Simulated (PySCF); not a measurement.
# H6OSeSi2: core binding energies at several levels of theory

How much do the core binding energies of H6OSeSi2 (`O[SiH2][SiH2][SeH]`) depend on the level of theory, and what does each level cost?

Programs: PySCF 2.14.0, with density-fitted response routines of our own. Each step states its level of theory. These are calculated values for one molecule in the gas phase, unless marked as measured. Atoms count from 0, in the outputs and in this text.

**1. The starting structure**

10 atoms, charge 0, multiplicity 1; geometry from: GFN2-xTB. The atoms were then displaced at random by about 0.01 Å, so the start is not that level's minimum.

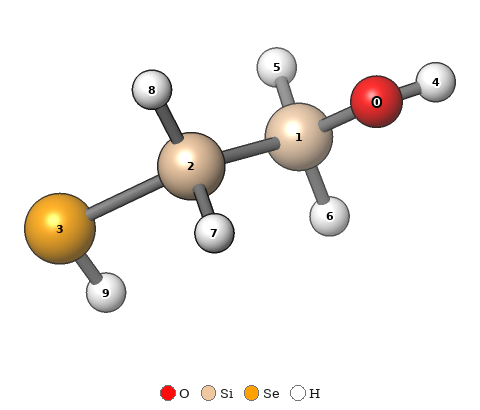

The starting geometry (oxygen red, silicon light orange, selenium orange, hydrogen white), atoms numbered.

**2. Relaxing the molecule at PBE0-D3(BJ)/def2-SVP**

Job settings and geometry (Å):

```
{"job": {"xc": "PBE0", "basis": "def2-SVP", "d3": "d3bj", "grid": 1, "shake": 0.01, "kind": "geom"}, "charge": 0, "multiplicity": 1}
O     -2.023820     0.156670     0.760440
Si    -0.946710     0.439020    -0.410020
Si     0.785250    -0.741730     0.514870
Se     2.738640    -0.576680    -0.787270
H     -2.932960     0.525560     0.708840
H     -1.445900    -0.037270    -1.700920
H     -0.699960     1.883810    -0.572890
H      1.258900    -0.314620     1.855460
H      0.658630    -2.190200     0.592340
H      2.658360     0.834520    -0.981900
```

Started as:

```
> OMP_NUM_THREADS=1 python probes_run.py task.json out
```

The driver reads the jobs from task.json and runs them one after another.

The program printed:

```text
step   0  E = -3058.27381148  max force = 0.050678
step   1  E = -3058.28467842  max force = 0.010083
step   2  E = -3058.28537858  max force = 0.003813
step   3  E = -3058.28559375  max force = 0.000900
step   4  E = -3058.28566247  max force = 0.001652
step   5  E = -3058.28572989  max force = 0.001241
step   6  E = -3058.28575303  max force = 0.000626
step   7  E = -3058.28576267  max force = 0.000381
optimisation converged
```

Wall time 44 s (1 thread of Arm Neoverse V1, shared host); peak memory 0.47 GiB.

Relaxation path:

| step | energy from step 0 (eV) | largest force component (eV/Å) |
| --- | --- | --- |
| 0 | 0.0000 | 2.6060 |
| 1 | -0.2957 | 0.5185 |
| 2 | -0.3148 | 0.1961 |
| 3 | -0.3206 | 0.0463 |
| 4 | -0.3225 | 0.0849 |
| 5 | -0.3243 | 0.0638 |
| 6 | -0.3249 | 0.0322 |
| 7 | -0.3252 | 0.0196 |

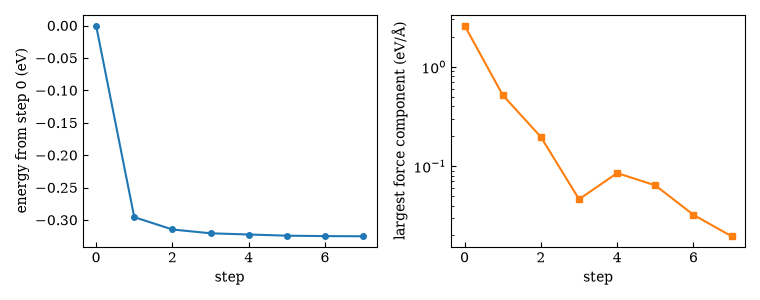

Energy and force, step by step.

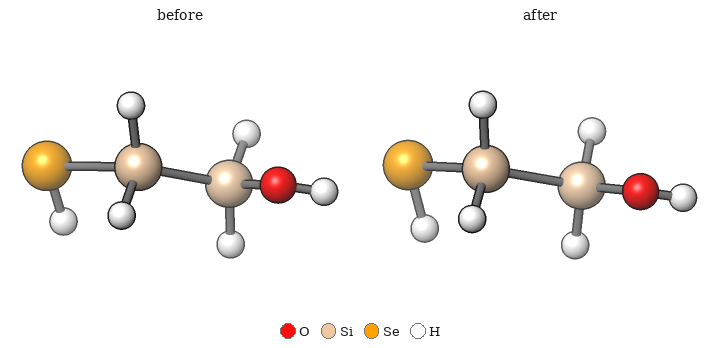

The geometry before (left) and after (right).

Close pairs (by a distance rule), those that changed most:

| bond | before (Å) | after (Å) | change (Å) |
| --- | --- | --- | --- |
| O0–Si1 | 1.616 | 1.671 | +0.056 |
| Si2–Se3 | 2.353 | 2.299 | -0.054 |
| Se3–H9 | 1.427 | 1.473 | +0.046 |
| Si1–Si2 | 2.291 | 2.335 | +0.044 |
| Si2–H8 | 1.456 | 1.493 | +0.037 |
| Si1–H5 | 1.464 | 1.498 | +0.034 |
| Si1–H6 | 1.475 | 1.501 | +0.026 |
| O0–H4 | 0.982 | 0.962 | -0.020 |

The final coordinates are the input of the step that follows.

| at the end point | value |
| --- | --- |
| point group (found at 0.08 Å tolerance) | C1 |
| rotational constants (GHz, main isotopes) | 8.292, 0.893, 0.826 |
| dipole moment (D) | 2.07 |

**3. Core holes by ΔSCF: SCAN, X2C**

Job settings and geometry (Å):

```
{"job": {"kind": "xps"}, "charge": 0, "multiplicity": 1}
O     -2.188122     0.271011     0.799905
Si    -0.934173     0.373856    -0.300094
Si     0.905876    -0.789012     0.544358
Se     2.584147    -0.519416    -1.004018
H     -3.015882     0.697777     0.558783
H     -1.303036    -0.213526    -1.627753
H     -0.521019     1.796462    -0.542235
H      1.323296    -0.324628     1.902413
H      0.679413    -2.264104     0.580126
H      2.519907     0.950452    -0.932562
```

With the program's defaults for keys left out, this is: delta-SCF UKS SCAN, pcX-2 on the ionised atom, pcseg-1 elsewhere, spin-free X2C.

The program printed:

```text
ground state, core basis on atom 0 (O), 138 functions
  cycle   1  E = -3082.31590623  |g| = 8.42e-01
  cycle   2  E = -3081.85256676  |g| = 1.74e+00
  cycle   3  E = -3082.44002907  |g| = 1.40e-01
  cycle   4  E = -3082.44339521  |g| = 7.55e-02
  cycle   5  E = -3082.44527687  |g| = 1.60e-02
  cycle   6  E = -3082.44535718  |g| = 5.12e-03
  cycle   7  E = -3082.44536155  |g| = 1.69e-03
  cycle   8  E = -3082.44536426  |g| = 3.05e-04
  E(ground) = -3082.51691885 Eh
hole in O 1s of atom 0
  cycle   1  E = -3061.83266963  |g| = 2.22e+00
  cycle   2  E = -3059.35490347  |g| = 2.61e+00
  cycle   3  E = -3062.21555103  |g| = 7.88e-01
  cycle   4  E = -3062.55061537  |g| = 3.72e-01
  cycle   5  E = -3062.62977417  |g| = 1.65e-01
  cycle   6  E = -3062.64906719  |g| = 4.52e-02
  cycle   7  E = -3062.65062645  |g| = 9.83e-03
  cycle   8  E = -3062.65068861  |g| = 3.05e-03
  cycle   9  E = -3062.65069759  |g| = 1.17e-03
  cycle  10  E = -3062.65070008  |g| = 2.30e-04
  E(ion) = -3062.72338698 Eh   <S^2> = 0.7620   hole on atom = 1.000   binding energy = 538.609 eV
ground state, core basis on atom 1 (Si), 149 functions
  cycle   1  E = -3082.51182582  |g| = 2.95e-01
  cycle   2  E = -3082.51034766  |g| = 1.17e-01
  cycle   3  E = -3082.50855781  |g| = 1.48e-01
  cycle   4  E = -3082.51265794  |g| = 1.35e-02
  cycle   5  E = -3082.51268791  |g| = 2.06e-03
  cycle   6  E = -3082.51268674  |g| = 4.35e-04
  E(ground) = -3082.54500064 Eh
hole in Si 1s of atom 1
  cycle   1  E = -3013.56500010  |g| = 4.35e+00
  cycle   2  E = -3012.11931101  |g| = 2.48e+00
  cycle   3  E = -3005.07972725  |g| = 2.70e+00
  cycle   4  E = -3014.08217738  |g| = 1.09e+00
  cycle   5  E = -3014.58911100  |g| = 3.14e-01
  cycle   6  E = -3014.62386622  |g| = 8.31e-02
  cycle   7  E = -3014.62858342  |g| = 3.19e-02
  cycle   8  E = -3014.62916170  |g| = 1.39e-02
  cycle   9  E = -3014.62928578  |g| = 3.98e-03
  cycle  10  E = -3014.62929238  |g| = 8.82e-04
  cycle  11  E = -3014.62929325  |g| = 2.86e-04
  E(ion) = -3014.66929838 Eh   <S^2> = 0.7523   hole on atom = 1.000   binding energy = 1846.992 eV
hole in Si 2p of atom 1
  cycle   1  E = -3078.22568468  |g| = 1.24e+00
  cycle   2  E = -3076.74031450  |g| = 1.59e+00
  cycle   3  E = -3078.24188308  |g| = 6.30e-01
  cycle   4  E = -3078.54309709  |g| = 1.31e-01
  cycle   5  E = -3078.54547211  |g| = 1.44e-01
  cycle   6  E = -3078.55412185  |g| = 4.04e-02
  cycle   7  E = -3078.55476944  |g| = 1.14e-02
  cycle   8  E = -3078.55486276  |g| = 2.73e-03
  cycle   9  E = -3078.55486895  |g| = 9.84e-04
  cycle  10  E = -3078.55487024  |g| = 2.59e-04
  E(ion) = -3078.59836010 Eh   <S^2> = 0.7515   hole on atom = 1.003   binding energy = 107.394 eV
  2p3/2 = 107.155 eV   2p1/2 = 107.779 eV
ground state, core basis on atom 2 (Si), 149 functions
  cycle   1  E = -3082.50430212  |g| = 2.87e-01
  cycle   2  E = -3082.50435687  |g| = 3.71e-02
  cycle   3  E = -3082.50417101  |g| = 4.27e-02
  cycle   4  E = -3082.50452681  |g| = 1.17e-02
  cycle   5  E = -3082.50456237  |g| = 1.87e-03
  cycle   6  E = -3082.50456016  |g| = 3.55e-04
  E(ground) = -3082.53787853 Eh
hole in Si 1s of atom 2
  cycle   1  E = -3013.55862974  |g| = 4.35e+00
  cycle   2  E = -3013.24901237  |g| = 2.30e+00
  cycle   3  E = -3013.83281777  |g| = 9.98e-01
  cycle   4  E = -3014.50452153  |g| = 4.17e-01
  cycle   5  E = -3014.62810016  |g| = 9.99e-02
  cycle   6  E = -3014.63342381  |g| = 4.75e-02
  cycle   7  E = -3014.63490947  |g| = 1.41e-02
  cycle   8  E = -3014.63500414  |g| = 6.35e-03
  cycle   9  E = -3014.63501955  |g| = 2.12e-03
  cycle  10  E = -3014.63501960  |g| = 4.78e-04
  E(ion) = -3014.67646359 Eh   <S^2> = 0.7529   hole on atom = 1.000   binding energy = 1846.603 eV
hole in Si 2p of atom 2
  cycle   1  E = -3078.21675946  |g| = 1.24e+00
  cycle   2  E = -3077.76726662  |g| = 1.31e+00
  cycle   3  E = -3078.42617433  |g| = 4.01e-01
  cycle   4  E = -3078.54446548  |g| = 1.28e-01
  cycle   5  E = -3078.55550911  |g| = 4.01e-02
  cycle   6  E = -3078.55652386  |g| = 1.30e-02
  cycle   7  E = -3078.55659466  |g| = 6.03e-03
  cycle   8  E = -3078.55660857  |g| = 1.98e-03
  cycle   9  E = -3078.55661042  |g| = 4.65e-04
  E(ion) = -3078.60185421 Eh   <S^2> = 0.7533   hole on atom = 1.002   binding energy = 107.105 eV
  2p3/2 = 106.854 eV   2p1/2 = 107.479 eV
```

It took 24 s on 1 thread of Arm Neoverse V1, shared host; peak memory 0.46 GiB.

Binding energies by hole, beside the orbital energy of the ground state; the difference holds orbital relaxation and, for a density functional, its self-interaction error:

| hole | stands for | environment | ΔSCF (eV; 2p as the shell's mean) | −ε (eV) | ⟨S²⟩ |
| --- | --- | --- | --- | --- | --- |
| O1s on O0 | O0 | oxygen bonded to Si, H | 538.61 | 516.9 | 0.762 |
| Si1s on Si1 | Si1 | silicon bonded to O, Si, 2 H | 1846.99 | 1794.0 | 0.752 |
| Si2p on Si1 | Si1 | silicon bonded to O, Si, 2 H | 107.36 | 96.7 | 0.751 |
| Si1s on Si2 | Si2 | silicon bonded to Se, Si, 2 H | 1846.60 | 1793.9 | 0.753 |
| Si2p on Si2 | Si2 | silicon bonded to Se, Si, 2 H | 107.06 | 96.7 | 0.753 |

With the spin-orbit splitting: Si1 2p3/2 107.15, 2p1/2 107.78 eV; Si2 2p3/2 106.85, 2p1/2 107.48 eV. The table gives each 2p level as the mean over the whole 2p shell (two parts 2p3/2, one part 2p1/2), which differs a little from the single hole in the log.

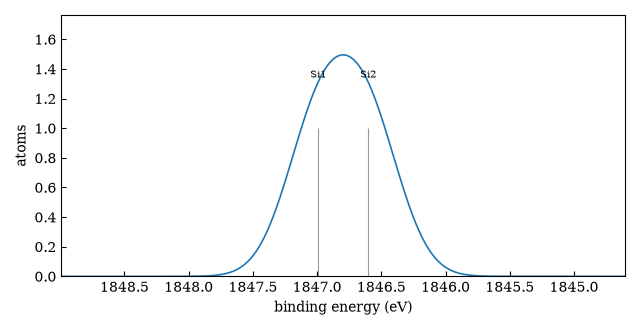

The Si1s photoelectron lines, weighted by the number of atoms. Lines are broadened to a width of 0.60 eV (Gaussian).

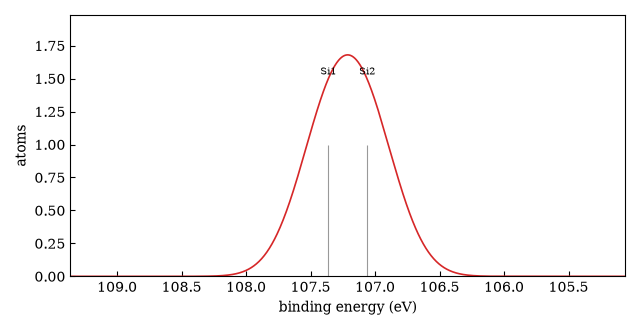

The Si2p photoelectron lines, weighted by the number of atoms. Lines are broadened to a width of 0.60 eV (Gaussian).

**4. X-ray photoelectron lines: B3LYP, X2C**

Same as in step 3 but for these lines:

```diff
@@ -1,2 +1,2 @@
-{"job": {"kind": "xps"}, "charge": 0, "multiplicity": 1}
+{"job": {"kind": "xps", "xc": "B3LYP"}, "charge": 0, "multiplicity": 1}
 O     -2.188122     0.271011     0.799905
```

Level: delta-SCF UKS B3LYP, pcX-2 on the ionised atom, pcseg-1 elsewhere, spin-free X2C.

The program printed:

```text
ground state, core basis on atom 0 (O), 138 functions
  cycle   1  E = -3082.32504141  |g| = 8.10e-01
  cycle   2  E = -3082.03374391  |g| = 1.47e+00
  cycle   3  E = -3082.44324534  |g| = 9.99e-02
  cycle   4  E = -3082.44512621  |g| = 5.03e-02
  cycle   5  E = -3082.44597364  |g| = 8.17e-03
  cycle   6  E = -3082.44599600  |g| = 1.76e-03
  cycle   7  E = -3082.44599570  |g| = 5.05e-04
  cycle   8  E = -3082.44599663  |g| = 9.60e-05
  E(ground) = -3082.44897834 Eh
hole in O 1s of atom 0
  cycle   1  E = -3061.84842405  |g| = 2.23e+00
  cycle   2  E = -3059.67262398  |g| = 2.54e+00
  cycle   3  E = -3062.33693083  |g| = 6.85e-01
  cycle   4  E = -3062.61813267  |g| = 2.52e-01
  cycle   5  E = -3062.65232007  |g| = 1.02e-01
  cycle   6  E = -3062.65939129  |g| = 2.67e-02
  cycle   7  E = -3062.65994128  |g| = 5.35e-03
  cycle   8  E = -3062.65995866  |g| = 1.44e-03
  cycle   9  E = -3062.65996083  |g| = 5.37e-04
  cycle  10  E = -3062.65995936  |g| = 1.04e-04
  E(ion) = -3062.66305689 Eh   <S^2> = 0.7569   hole on atom = 1.000   binding energy = 538.402 eV
ground state, core basis on atom 1 (Si), 149 functions
  cycle   1  E = -3082.48649144  |g| = 1.68e-01
  cycle   2  E = -3082.48635515  |g| = 6.12e-02
  cycle   3  E = -3082.48628984  |g| = 5.80e-02
  cycle   4  E = -3082.48687718  |g| = 1.09e-02
  cycle   5  E = -3082.48689777  |g| = 1.00e-03
  cycle   6  E = -3082.48689822  |g| = 1.70e-04
  E(ground) = -3082.48960459 Eh
hole in Si 1s of atom 1
  cycle   1  E = -3013.57751473  |g| = 4.39e+00
  cycle   2  E = -3012.47661991  |g| = 2.41e+00
  cycle   3  E = -3010.43382493  |g| = 1.93e+00
  cycle   4  E = -3014.30137315  |g| = 8.97e-01
  cycle   5  E = -3014.63135954  |g| = 2.34e-01
  cycle   6  E = -3014.65775865  |g| = 7.46e-02
  cycle   7  E = -3014.66061151  |g| = 2.29e-02
  cycle   8  E = -3014.66093847  |g| = 7.70e-03
  cycle   9  E = -3014.66098059  |g| = 2.26e-03
  cycle  10  E = -3014.66098432  |g| = 3.93e-04
  E(ion) = -3014.66372253 Eh   <S^2> = 0.7518   hole on atom = 1.000   binding energy = 1845.636 eV
hole in Si 2p of atom 1
  cycle   1  E = -3078.20822509  |g| = 1.23e+00
  cycle   2  E = -3077.32521359  |g| = 1.45e+00
  cycle   3  E = -3078.37335952  |g| = 4.63e-01
  cycle   4  E = -3078.53599336  |g| = 9.89e-02
  cycle   5  E = -3078.53822139  |g| = 8.34e-02
  cycle   6  E = -3078.54116385  |g| = 2.51e-02
  cycle   7  E = -3078.54140991  |g| = 5.62e-03
  cycle   8  E = -3078.54143421  |g| = 1.30e-03
  cycle   9  E = -3078.54143673  |g| = 4.23e-04
  E(ion) = -3078.54416390 Eh   <S^2> = 0.7518   hole on atom = 1.002   binding energy = 107.361 eV
  2p3/2 = 107.129 eV   2p1/2 = 107.748 eV
ground state, core basis on atom 2 (Si), 149 functions
  cycle   1  E = -3082.47857266  |g| = 1.63e-01
  cycle   2  E = -3082.47861420  |g| = 3.65e-02
  cycle   3  E = -3082.47858981  |g| = 3.17e-02
  cycle   4  E = -3082.47879151  |g| = 8.60e-03
  cycle   5  E = -3082.47880391  |g| = 1.44e-03
  cycle   6  E = -3082.47880420  |g| = 1.50e-04
  E(ground) = -3082.48211679 Eh
hole in Si 1s of atom 2
  cycle   1  E = -3013.57262311  |g| = 4.39e+00
  cycle   2  E = -3013.58221142  |g| = 2.16e+00
  cycle   3  E = -3014.17419419  |g| = 8.30e-01
  cycle   4  E = -3014.58095423  |g| = 3.48e-01
  cycle   5  E = -3014.66744646  |g| = 5.74e-02
  cycle   6  E = -3014.66920602  |g| = 2.29e-02
  cycle   7  E = -3014.66956656  |g| = 4.17e-03
  cycle   8  E = -3014.66957690  |g| = 6.90e-04
  cycle   9  E = -3014.66957889  |g| = 4.08e-04
  E(ion) = -3014.67287226 Eh   <S^2> = 0.7520   hole on atom = 1.000   binding energy = 1845.184 eV
hole in Si 2p of atom 2
  cycle   1  E = -3078.20071940  |g| = 1.23e+00
  cycle   2  E = -3077.97312289  |g| = 1.18e+00
  cycle   3  E = -3078.47973004  |g| = 2.91e-01
  cycle   4  E = -3078.54021372  |g| = 8.99e-02
  cycle   5  E = -3078.54576580  |g| = 2.07e-02
  cycle   6  E = -3078.54604686  |g| = 3.86e-03
  cycle   7  E = -3078.54605504  |g| = 1.33e-03
  cycle   8  E = -3078.54605666  |g| = 8.12e-04
  cycle   9  E = -3078.54605777  |g| = 1.97e-04
  E(ion) = -3078.54938944 Eh   <S^2> = 0.7536   hole on atom = 1.002   binding energy = 107.015 eV
  2p3/2 = 106.761 eV   2p1/2 = 107.382 eV
```

Wall time 38 s (1 thread of Arm Neoverse V1, shared host); peak memory 0.57 GiB.

Binding energies by hole, beside the orbital energy of the ground state; the difference holds orbital relaxation and, for a density functional, its self-interaction error:

| hole | stands for | environment | ΔSCF (eV; 2p as the shell's mean) | −ε (eV) | ⟨S²⟩ |
| --- | --- | --- | --- | --- | --- |
| O1s on O0 | O0 | oxygen bonded to Si, H | 538.40 | 521.1 | 0.757 |
| Si1s on Si1 | Si1 | silicon bonded to O, Si, 2 H | 1845.64 | 1803.5 | 0.752 |
| Si2p on Si1 | Si1 | silicon bonded to O, Si, 2 H | 107.34 | 99.3 | 0.752 |
| Si1s on Si2 | Si2 | silicon bonded to Se, Si, 2 H | 1845.18 | 1803.4 | 0.752 |
| Si2p on Si2 | Si2 | silicon bonded to Se, Si, 2 H | 106.97 | 99.3 | 0.754 |

With the spin-orbit splitting: Si1 2p3/2 107.13, 2p1/2 107.75 eV; Si2 2p3/2 106.76, 2p1/2 107.38 eV. The table gives each 2p level as the mean over the whole 2p shell (two parts 2p3/2, one part 2p1/2), which differs a little from the single hole in the log.

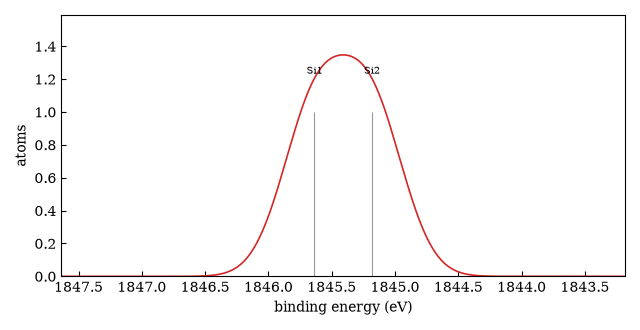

The Si1s photoelectron lines, weighted by the number of atoms. Lines are broadened to a width of 0.60 eV (Gaussian).

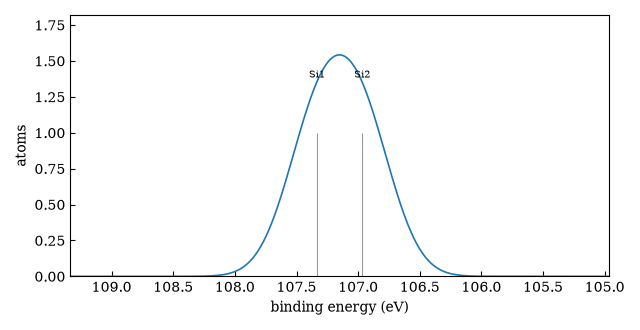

The Si2p photoelectron lines, weighted by the number of atoms. Lines are broadened to a width of 0.60 eV (Gaussian).

(Part 1 of 4 ends here.)
